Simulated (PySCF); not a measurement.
**C6H10O (SMILES CO[C@H]1C=C(C)C1): density, localisation and related maps**

Input file:

```
{"job": {"kind": "nmr", "xc": "PBE0", "basis": "pcSseg-1", "pop": false}, "charge": 0, "multiplicity": 1}
C     -2.846900     0.392100    -0.498800
O     -2.105500     0.416000     0.665800
C     -1.069300    -0.470100     0.611600
C     -0.009200    -0.277600    -0.404800
C      0.956900     0.062100     0.465800
C      2.263100     0.642800     0.382000
C     -0.000400     0.002000     1.655400
H     -2.400300     0.920800    -1.393300
H     -2.993500    -0.640700    -0.776200
H     -3.802700     0.961100    -0.247200
H     -1.386600    -1.498400     0.749600
H      0.027700    -0.644600    -1.406400
H      2.255200     1.723900     0.663000
H      2.946200     0.109200     1.011600
H      2.472500     0.391600    -0.630200
H      0.256300    -0.812000     2.271700
H     -0.274700     0.997400     2.095100
```

Command:

```sh
OMP_NUM_THREADS=1 python probes_run.py task.json out
```

Geometry: GFN2-xTB, MD frame at 250 fs, 300 K.

Level of theory: PBE0/pcSseg-1, SCF density, gas phase, non-relativistic in PySCF 2.14.0.

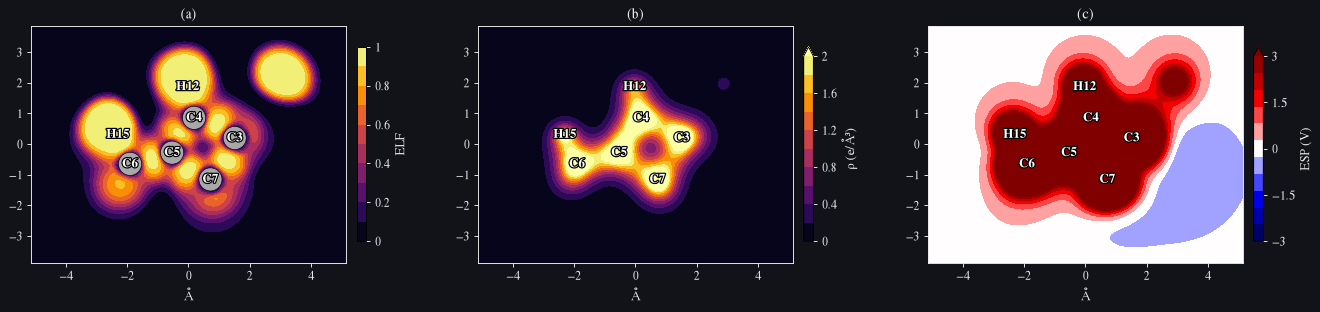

Figure 1. (a) electron localisation function; (b) total electron density; (c) electrostatic potential on the plane of atoms C4, C3 and C7. Grey discs cover the atomic cores in the ELF map.

What does the map show?

The plane passes through C and H nuclei. C–C (1.34 Å): ρ is about 2.2 e/Å³ halfway; the ELF peaks at about 0.90 between the atoms (a short, multiple covalent bond). C–H (1.07 Å): the density is about 2.1 e/Å³ at the midpoint; the ELF climbs to about 1 towards the hydrogen, as it does in any bond to H: a covalent bond by its length. C–C (1.43 Å): the density is about 1.9 e/Å³ at the midpoint; the ELF peaks at about 0.95 between the atoms (a covalent bond). C–C (1.48 Å): the density is about 1.8 e/Å³ at the midpoint; the ELF peaks at about 0.95 between the atoms; localised, covalent bonding. C–C (1.53 Å): the density is about 1.6 e/Å³ at the midpoint; the ELF peaks at about 0.95 between the atoms: a shared electron pair. In this plane, outside the dense part of the molecule, the potential is most negative (−0.8 V) near O2, which lies off the plane.

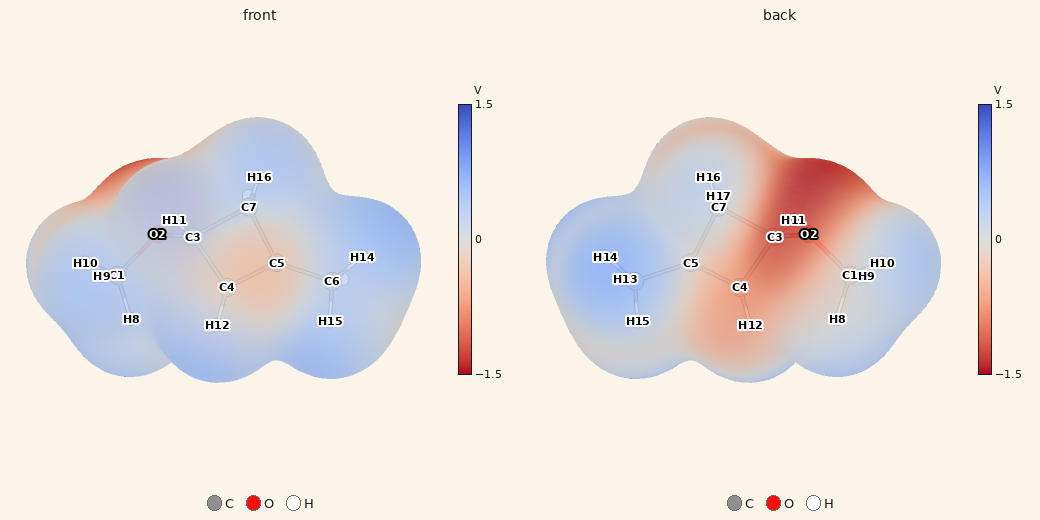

Figure 2. The molecular electrostatic potential painted on the density surface at 0.001 e/bohr³, seen from the front and from behind; red is negative and blue positive.

Describe the electrostatic potential map.

The most negative region (about −1.4 V) lies over O2, the most positive (about +0.6 V) over H13 and H14. O2 is a likely acceptor of a hydrogen bond.

The PBE0/pcSseg-1 NMR shielding run behind this (17 atoms in its input) took 23 s on one thread of Arm Neoverse V2, with a peak memory of 0.74 GiB. The host was shared with other jobs, which can slow a run.
